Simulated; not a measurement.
## How methods differ on GaH3F− (SMILES [F][GaH3-])

The species is GaH3F− (5 atoms), meant as a singlet with charge -1. As SMILES, `[F][GaH3-]`. Geometry: a GFN2-xTB relaxation, a rough one for these elements and not checked as a minimum.

```xyz
5

F    -0.5006   -0.4959    1.5331
Ga    0.0294    0.0269   -0.0843
H    -0.8739    1.2297   -0.4738
H    -0.1773   -1.1961   -1.0215
H     1.5223    0.4354    0.0466
```

Each level gives the energy change with the F1–Ga2 bond stretched from 1.781 to 2.671 Å (eV). The values are calculated.

```
                        level                    kind  program  value (eV)  less FCI/STO-3G  CPU time (all runs)
       HF/STO-3G (restricted)            Hartree–Fock  unnamed        4.09            +3.30               0.26 s
      PBE/STO-3G (restricted)                     GGA  unnamed        2.46            +1.67                5.8 s
   r2SCAN/STO-3G (restricted)                meta-GGA  unnamed        2.70            +1.91                 12 s
     PBE0/STO-3G (restricted)           global hybrid  unnamed        3.05            +2.26                3.5 s
  r2SCAN0/STO-3G (restricted)         hybrid meta-GGA  unnamed        3.22            +2.43                7.9 s
CAM-B3LYP/STO-3G (restricted)  range-separated hybrid  unnamed        3.33            +2.54                5.2 s
    HSE06/STO-3G (restricted)  range-separated hybrid  unnamed        3.04            +2.25                4.7 s
                   FCI/STO-3G      exact in the basis  unnamed        0.79             0.00                 39 s
```

FCI/STO-3G is exact within its basis and frozen core, so for wave-function methods in that basis the difference is their error; functionals converge differently with the basis, so for them it is only a difference. A spin-restricted reference rises too steeply as a bond breaks; here HF/STO-3G, PBE/STO-3G, r2SCAN/STO-3G, PBE0/STO-3G, r2SCAN0/STO-3G, CAM-B3LYP/STO-3G, HSE06/STO-3G lie well above the multireference or unrestricted value. All-electron rows without a relativistic Hamiltonian named are non-relativistic. Sets without diffuse functions describe the anion poorly. The first shape isn't each level's own minimum. The values span 0.79 to 4.09 eV. All rows use very small basis sets, so none should be taken for the real molecule's value. CPU times are rough (shared hosts).

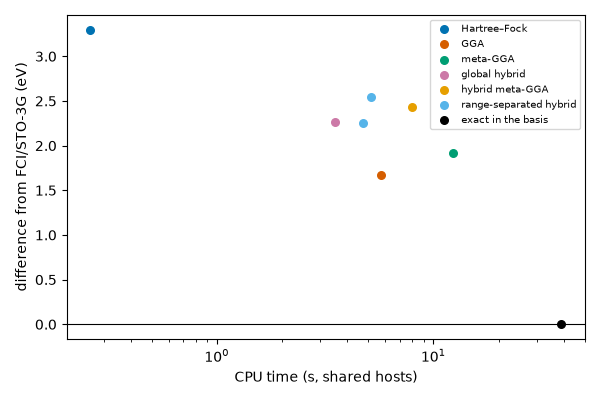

Difference from FCI/STO-3G against processor time, one point a level.

Timing: 16 timed runs behind this (inputs of 5 atoms) needed 0.14 to 26 s of wall time each (median 2.6 s), on one thread of Arm Neoverse V2. Launch command of the longest: `dft run in.yaml --threads 1 --pin off --max-ram 2610MiB --events-out events.jsonl --progress --plain --runs-dir runs`. The machines were shared, so the times are rough. The program was a development build.
